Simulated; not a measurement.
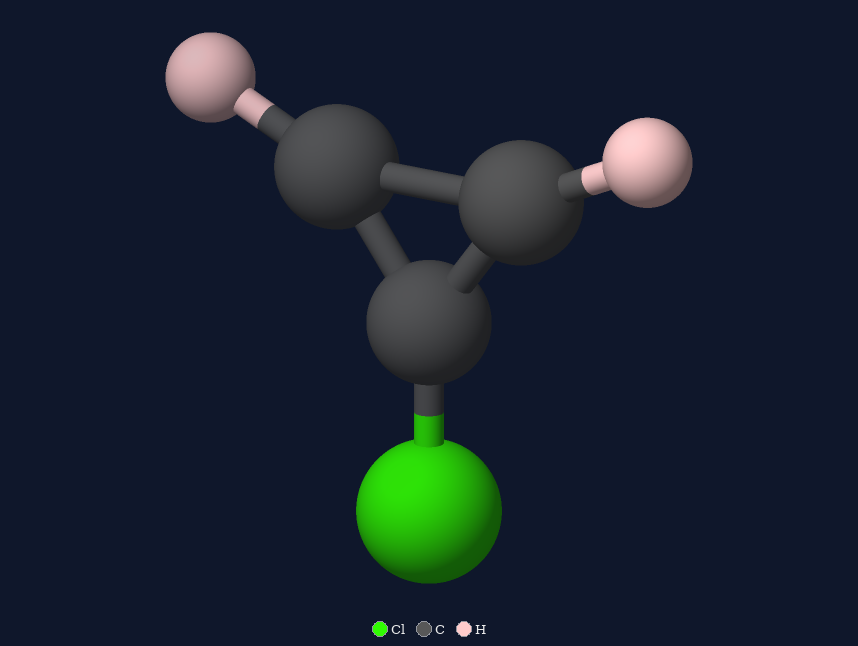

Starting geometry of the run.

Input:

```yaml
crystal:
  periodic: [false, false, false]
  atoms:
    - {symbol: Cl, position_ang: [-1.382166, 0.189472, 1.270189]}
    - {symbol: C, position_ang: [-0.419729, 0.057491, 0.385746]}
    - {symbol: C, position_ang: [0.520166, -0.639462, 0.083310]}
    - {symbol: C, position_ang: [0.050010, 0.561327, -0.607337]}
    - {symbol: H, position_ang: [1.172989, -1.507462, 0.252568]}
    - {symbol: H, position_ang: [0.058730, 1.338634, -1.384476]}
basis:
  gaussian: {orbitals: def2-SVP}
total_charge: 1
hamiltonian: {xc: pbe, dispersion: d4}
relax: {f_tol: 0.03, max_steps: 250}
```

Command:

```sh
dft run in.yaml --threads 2 --pin off --events-out ev --progress --plain --max-ram 4352MiB
```

Result (its end):

```
mean field -15640.20552589 eV, -574.7669517643 hartree, gradient 8.1e-6 eV, S^2 0.000000; 1 other end points of the search recorded, 0 dependent functions left out
the calculation of the forces begins
reference -15640.20554958 eV, -574.7669526349 hartree; 18, 18 occupied and 52, 52 virtual orbitals, 785 factors
Total energy: -15640.30411931 eV, -574.7705750056 hartree
Atom 0 at    -1.727491     0.236797     1.587532 Å, force     0.016160    -0.002245    -0.014821 eV/Å
Atom 1 at    -0.527818     0.072345     0.485061 Å, force    -0.007304     0.001069     0.006645 eV/Å
Atom 2 at     0.577355    -0.612597    -0.003526 Å, force    -0.013723    -0.009275     0.023634 eV/Å
Atom 3 at     0.135952     0.514823    -0.651993 Å, force    -0.022844     0.014229     0.010026 eV/Å
Atom 4 at     1.295574    -1.445552     0.062132 Å, force     0.010367     0.007054    -0.017901 eV/Å
Atom 5 at     0.246427     1.234183    -1.479205 Å, force     0.017344    -0.010833    -0.007584 eV/Å
Dipole moment:     0.604642    -0.082881    -0.555656 e Å
```

Run time: a run of the calculation behind this (6 atoms in its input) took 5.5 s of wall time on 2 threads of Arm Neoverse V2. The host was shared, so the time is rough. The program was a development build.
